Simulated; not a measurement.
**Geometry relaxation of C₂H₄FSi (charge +1) (part 2 of 2)**

The same run, continued: C₂H₄FSi, charge +1; RKS PBE-D4/def2-SVP.

Geometry of the input (Å):
```
C  -0.7939  0.5460  -0.9055
C  -0.6048  -0.3403  0.0894
Si 1.4258  -1.2830  1.9347
F  1.0272  -0.3301  0.7848
H  -0.0123  1.2164  -1.2572
H  -1.7522  0.6332  -1.4105
H  -1.3915  -1.0047  0.4322
H  1.6931  0.2231  0.5042
```

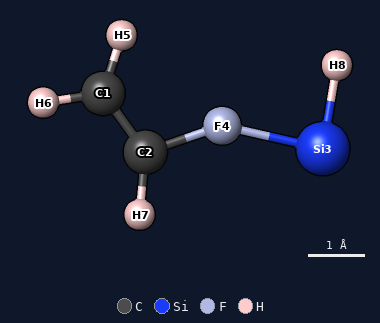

**Figure 1.** The geometry at step 18 of the log (ball-and-stick view, seen on its broad side; atoms are numbered from 1 in the order of the input).

Trajectory as extended XYZ, continued:
```
8
Properties=species:S:1:pos:R:3:forces:R:3 step=7 energy=-12703.72907
C    -1.1022    0.7043   -1.1674    0.0525  -0.2753  -0.0317
C    -1.0819   -0.2100   -0.2447   -0.0636   0.1688  -0.1488
Si    2.2475   -1.5686    2.5824   -0.0581   0.1054  -0.1316
F     1.2110   -0.4740    1.0165    0.1297  -0.0182   0.0705
H    -0.2289    1.3218   -1.4780   -0.1184  -0.0149   0.0972
H    -2.0258    0.8713   -1.7842    0.0761   0.0070   0.1413
H    -1.4520   -1.0138    0.4035    0.0591   0.1302  -0.0721
H     2.0239    0.0297    0.8440   -0.0773  -0.1029   0.0753
8
Properties=species:S:1:pos:R:3:forces:R:3 step=8 energy=-12703.73506
C    -1.1043    0.6795   -1.2122    0.0148   0.1651   0.1854
C    -1.0815   -0.1985   -0.2580   -0.0671  -0.0101  -0.0802
Si    2.2658   -1.5689    2.5816   -0.0373   0.0632  -0.0825
F     1.2276   -0.4951    1.0372    0.0110  -0.0268   0.0384
H    -0.2598    1.3597   -1.4755   -0.1211  -0.1689  -0.0228
H    -2.0472    0.8636   -1.7924    0.1080  -0.0804   0.0189
H    -1.4553   -0.9847    0.4096    0.0819   0.0975  -0.0998
H     2.0462    0.0051    0.8818    0.0098  -0.0396   0.0425
8
Properties=species:S:1:pos:R:3:forces:R:3 step=9 energy=-12703.74330
C    -1.1237    0.6971   -1.2098   -0.0852  -0.0055  -0.0284
C    -1.0663   -0.1895   -0.2743    0.0764  -0.0543   0.1010
Si    2.2134   -1.5921    2.5677   -0.0180   0.0654  -0.0674
F     1.2339   -0.4612    1.0356   -0.1887  -0.1155   0.0157
H    -0.2843    1.3373   -1.5301    0.1427   0.1432  -0.0858
H    -2.0812    0.8561   -1.7595   -0.0697   0.0365  -0.0726
H    -1.3914   -0.9759    0.4030   -0.0374  -0.1158   0.1031
H     2.0912   -0.0112    0.9397    0.1798   0.0462   0.0346
8
Properties=species:S:1:pos:R:3:forces:R:3 step=10 energy=-12703.75264
C    -1.1346    0.7057   -1.2154   -0.0162  -0.0935   0.0099
C    -1.0545   -0.1782   -0.2769    0.0469   0.0047   0.0370
Si    2.2101   -1.5831    2.5534   -0.0061   0.0600  -0.0603
F     1.2260   -0.4761    1.0285   -0.1994  -0.0454  -0.0520
H    -0.3016    1.3449   -1.5567    0.1210   0.1386  -0.0605
H    -2.0974    0.8491   -1.7604   -0.0769   0.0342  -0.0442
H    -1.3616   -0.9656    0.4078   -0.0395  -0.1031   0.0969
H     2.1051   -0.0361    0.9919    0.1702   0.0045   0.0731
8
Properties=species:S:1:pos:R:3:forces:R:3 step=11 energy=-12703.77166
C    -1.1352    0.7028   -1.2135   -0.0233  -0.1051   0.0111
C    -1.0466   -0.1793   -0.2752    0.0819  -0.0175   0.0818
Si    2.1706   -1.5745    2.5214   -0.0078   0.1249  -0.1224
F     1.2118   -0.4457    0.9968   -0.2446  -0.0332  -0.0913
H    -0.3066    1.3407   -1.5657    0.1416   0.1489  -0.0583
H    -2.1038    0.8427   -1.7481   -0.0876   0.0335  -0.0478
H    -1.3341   -0.9660    0.4190   -0.0435  -0.0889   0.0816
H     2.1354   -0.0600    1.0375    0.1834  -0.0626   0.1454
8
Properties=species:S:1:pos:R:3:forces:R:3 step=12 energy=-12704.00796
C    -1.1207    0.6861   -1.2014    0.1010   0.0152   0.0898
C    -1.0704   -0.1927   -0.2540    0.2582  -0.1232   0.2084
Si    2.1711   -1.4532    2.4061   -0.2893   0.5034  -0.6265
F     1.1150   -0.3911    0.8908   -1.1941  -0.3540  -0.1628
H    -0.2812    1.3487   -1.5070   -0.0289  -0.0865   0.0495
H    -2.0699    0.8352   -1.7766    0.0473  -0.0682   0.0804
H    -1.3583   -0.9855    0.4469    0.0308   0.1549  -0.1489
H     2.2059   -0.1868    1.1674    1.0750  -0.0416   0.5101
8
Properties=species:S:1:pos:R:3:forces:R:3 step=13 energy=-12704.58575
C    -1.1019    0.6815   -1.1965    0.3103   0.0614   0.1784
C    -1.0195   -0.1923   -0.2443    0.4475  -0.2267   0.4182
Si    2.1216   -1.3302    2.2613   -1.2693  -1.1453   0.5626
F     0.9634   -0.4062    0.8496   -2.4051  -0.5740  -0.5308
H    -0.2755    1.3515   -1.5330   -0.1064  -0.1853   0.1159
H    -2.0772    0.8237   -1.7334    0.1411  -0.1520   0.1681
H    -1.2944   -0.9835    0.4636   -0.0588   0.1725  -0.2051
H     2.2749   -0.2839    1.3050    2.9406   2.0494  -0.7073
8
Properties=species:S:1:pos:R:3:forces:R:3 step=15 energy=-12706.40401
C    -1.0487    0.6574   -1.1614    0.0323   0.1857   0.0132
C    -0.9553   -0.2068   -0.2051    0.9036  -0.5314   0.9451
Si    1.8479   -1.3023    2.1039   -0.7212   1.2828  -1.5577
F     0.6894   -0.4439    0.7682   -0.5568  -0.1635  -0.1785
H    -0.2609    1.3347   -1.5268    0.2097   0.0162   0.0260
H    -2.0508    0.7750   -1.6522    0.1984  -0.2220   0.2047
H    -1.2533   -0.9843    0.4883   -0.7011  -0.1303  -0.1582
H     2.6231   -0.1690    1.3573    0.6352  -0.4376   0.7054
8
Properties=species:S:1:pos:R:3:forces:R:3 step=16 energy=-12706.87855
C    -1.0181    0.6474   -1.1344   -0.0582   0.3021  -0.1547
C    -0.9266   -0.2210   -0.1746    0.6993  -0.6124   0.9292
Si    1.7639   -1.1988    1.9674   -0.8256  -0.0979  -0.2765
F     0.5708   -0.4615    0.7264    0.1610   0.4411  -0.4473
H    -0.2325    1.3300   -1.5081    0.0841  -0.1205   0.1233
H    -2.0246    0.7581   -1.6275    0.3585  -0.2473   0.2992
H    -1.2705   -1.0006    0.4974   -1.0737  -0.0684  -0.3745
H     2.7292   -0.1929    1.4257    0.6545   0.4032  -0.0987
8
Properties=species:S:1:pos:R:3:forces:R:3 step=17 energy=-12707.16300
C    -0.9427    0.6210   -1.0574   -0.3853   0.2524  -0.2945
C    -0.9185   -0.2678   -0.0926    0.1919  -0.8531   0.6923
Si    1.6673   -1.1142    1.8590    1.1432   0.1719   0.3674
F     0.5029   -0.4810    0.6598   -0.5326   0.8899  -1.0046
H    -0.1369    1.3165   -1.3899   -0.0908  -0.4479   0.2727
H    -1.9145    0.7311   -1.6240    0.4621  -0.1803   0.5120
H    -1.4557   -1.0556    0.4937   -0.1586   0.7111  -0.8048
H     2.7896   -0.0892    1.3235   -0.6299  -0.5440   0.2596
8
Properties=species:S:1:pos:R:3:forces:R:3 step=18 energy=-12707.31058
C    -0.8970    0.5869   -0.9876   -0.9866   0.3329  -0.7961
C    -0.8893   -0.3322   -0.0452   -0.3211  -0.2585   0.1118
Si    1.6689   -1.0444    1.8233    0.0580  -0.2328   0.2880
F     0.4855   -0.3593    0.5286    0.2504  -0.3453   0.4732
H    -0.0385    1.2229   -1.2921   -0.1703  -0.3081   0.2493
H    -1.8473    0.7382   -1.5437    0.1626  -0.0334   0.1468
H    -1.6091   -1.0812    0.4263    1.0397   0.8270  -0.4250
H     2.7183   -0.0702    1.2628   -0.0328   0.0182  -0.0480
8
Properties=species:S:1:pos:R:3:forces:R:3 step=19 energy=-12707.41320
C    -0.9381    0.6068   -1.0239   -0.3676   0.0397  -0.3235
C    -0.8822   -0.3095   -0.0841    0.4389  -0.0700   0.4224
Si    1.6859   -1.0793    1.8707   -0.1024  -0.1332   0.0979
F     0.5166   -0.3672    0.5685   -0.3139   0.0116  -0.2216
H    -0.0929    1.2361   -1.3530   -0.0334  -0.0762   0.1475
H    -1.9086    0.7379   -1.5434    0.0892  -0.0614   0.0734
H    -1.5325   -1.0523    0.4196    0.2742   0.2628  -0.1690
H     2.7433   -0.1119    1.3178    0.0150   0.0268  -0.0272
8
Properties=species:S:1:pos:R:3:forces:R:3 step=20 energy=-12707.44137
C    -0.9618    0.6061   -1.0204    0.0884   0.5436  -0.4885
C    -0.8398   -0.3014   -0.0869   -0.0691  -0.7016   0.5915
Si    1.6290   -1.0008    1.9430   -0.1254  -0.0945   0.0970
F     0.5546   -0.4104    0.4834   -0.1756   0.1456  -0.1510
H    -0.1088    1.2445   -1.3130   -0.1262  -0.0479  -0.0702
H    -1.9325    0.7413   -1.5330    0.0563  -0.0434   0.1415
H    -1.4895   -1.0499    0.4054    0.2780   0.1827  -0.0999
H     2.7405   -0.1687    1.2937    0.0735   0.0154  -0.0204
8
Properties=species:S:1:pos:R:3:forces:R:3 step=21 energy=-12707.46898
C    -0.9843    0.6135   -1.0311    0.2214   0.1487  -0.1018
C    -0.7811   -0.3048   -0.1091   -0.3514  -0.1148   0.1964
Si    1.5508   -0.9678    1.9941    0.0118   0.0536  -0.0973
F     0.5941   -0.3654    0.4299    0.1872   0.0234  -0.0885
H    -0.1483    1.2471   -1.3732   -0.1432   0.0725  -0.0478
H    -1.9898    0.7505   -1.4663    0.0785  -0.1131   0.0329
H    -1.3984   -1.0593    0.3972    0.0483   0.0133   0.0077
H     2.7484   -0.2531    1.3307   -0.0526  -0.0838   0.0984
8
Properties=species:S:1:pos:R:3:forces:R:3 step=22 energy=-12707.49552
C    -0.9957    0.6233   -1.0615   -0.0920   0.0268  -0.0503
C    -0.7235   -0.2345   -0.0997   -0.2098  -0.1224   0.0449
Si    1.5015   -1.0562    1.9613   -0.1566  -0.0141  -0.0553
F     0.6597   -0.2330    0.4145    0.1858  -0.0294   0.1085
H    -0.2780    1.3336   -1.4982    0.0342  -0.0150   0.0242
H    -2.0327    0.6039   -1.4364    0.0080   0.0464  -0.0508
H    -1.3230   -0.9955    0.4251    0.1752   0.0639   0.0152
H     2.7832   -0.3808    1.4670    0.0552   0.0439  -0.0364
8
Properties=species:S:1:pos:R:3:forces:R:3 step=23 energy=-12707.50151
C    -1.0067    0.6193   -1.0648    0.0148  -0.0951   0.0822
C    -0.7099   -0.2223   -0.0934   -0.0208   0.0681  -0.0803
Si    1.4622   -1.0940    1.9314   -0.0342   0.0845  -0.1382
F     0.6902   -0.1889    0.4028   -0.0133  -0.0496   0.0840
H    -0.2876    1.3247   -1.5062    0.0364   0.0160  -0.0061
H    -2.0401    0.5947   -1.4463   -0.0302   0.0180  -0.0137
H    -1.2601   -0.9858    0.4696   -0.0349  -0.0266   0.0121
H     2.7435   -0.3870    1.4790    0.0823  -0.0154   0.0599
8
Properties=species:S:1:pos:R:3:forces:R:3 step=24 energy=-12707.50397
C    -1.0088    0.6149   -1.0717   -0.0303  -0.1134   0.0802
C    -0.7376   -0.2238   -0.0908    0.1519   0.1456  -0.0207
Si    1.4888   -1.1257    1.8804   -0.0105  -0.0108   0.0016
F     0.6668   -0.1712    0.4344    0.0077   0.0120  -0.0567
H    -0.2748    1.3088   -1.5091    0.0196   0.0037   0.0333
H    -2.0374    0.6050   -1.4692   -0.0079  -0.0162  -0.0154
H    -1.2760   -0.9838    0.4859   -0.1075  -0.0297  -0.0094
H     2.7706   -0.3634    1.5123   -0.0230   0.0087  -0.0130
8
Properties=species:S:1:pos:R:3:forces:R:3 step=25 energy=-12707.50495
C    -1.0133    0.6151   -1.0672    0.0556  -0.0357   0.0774
C    -0.7242   -0.2244   -0.0925   -0.0729   0.0160  -0.0789
Si    1.4700   -1.0905    1.9042    0.0230  -0.0168   0.0245
F     0.6803   -0.1934    0.4010    0.0614   0.0479  -0.0004
H    -0.2781    1.3122   -1.4966    0.0058   0.0160  -0.0318
H    -2.0442    0.6079   -1.4578   -0.0039  -0.0019   0.0077
H    -1.2729   -0.9861    0.4742   -0.0311  -0.0253   0.0175
H     2.7740   -0.3800    1.5069   -0.0380  -0.0001  -0.0160
8
Properties=species:S:1:pos:R:3:forces:R:3 step=26 energy=-12707.50482 accepted=F
C    -1.0056    0.6108   -1.0650   -0.0970  -0.0357  -0.0016
C    -0.7334   -0.2254   -0.0839    0.0558   0.1019  -0.0825
Si    1.4815   -1.1178    1.8802    0.0020   0.0186  -0.0265
F     0.6710   -0.1691    0.4154    0.0165  -0.0880   0.1032
H    -0.2644    1.3033   -1.4917    0.0023   0.0089  -0.0092
H    -2.0327    0.6028   -1.4672    0.0107   0.0078  -0.0057
H    -1.2871   -0.9836    0.4842    0.0154  -0.0112   0.0194
H     2.7622   -0.3604    1.5003   -0.0058  -0.0023   0.0028
8
Properties=species:S:1:pos:R:3:forces:R:3 step=27 energy=-12707.50579
C    -1.0094    0.6144   -1.0671    0.0134  -0.0181   0.0201
C    -0.7264   -0.2241   -0.0907   -0.0116   0.0219  -0.0147
Si    1.4771   -1.1065    1.8974    0.0047   0.0068  -0.0137
F     0.6778   -0.1821    0.4137   -0.0035  -0.0086   0.0059
H    -0.2751    1.3108   -1.5008   -0.0048   0.0011  -0.0004
H    -2.0401    0.6041   -1.4594    0.0060  -0.0020  -0.0019
H    -1.2791   -0.9843    0.4765    0.0064   0.0015   0.0028
H     2.7667   -0.3715    1.5025   -0.0106  -0.0026   0.0019
```

Summary:

| quantity | value |
| --- | --- |
| outcome | converged |
| total energy | −12707.5058 eV |
| mean-field energy | −12707.3962 eV |
| dispersion energy | −0.1096 eV |
| SCF solution under orbital rotations | stable |
| largest force (length of the vector) at the end | 0.030 eV/Å |
| hardware | 2 threads of Arm Neoverse V1, 23 GiB of memory available, shared host |
| wall time | 43 s (CPU time 82 s) |
| peak memory | 0.15 GiB |
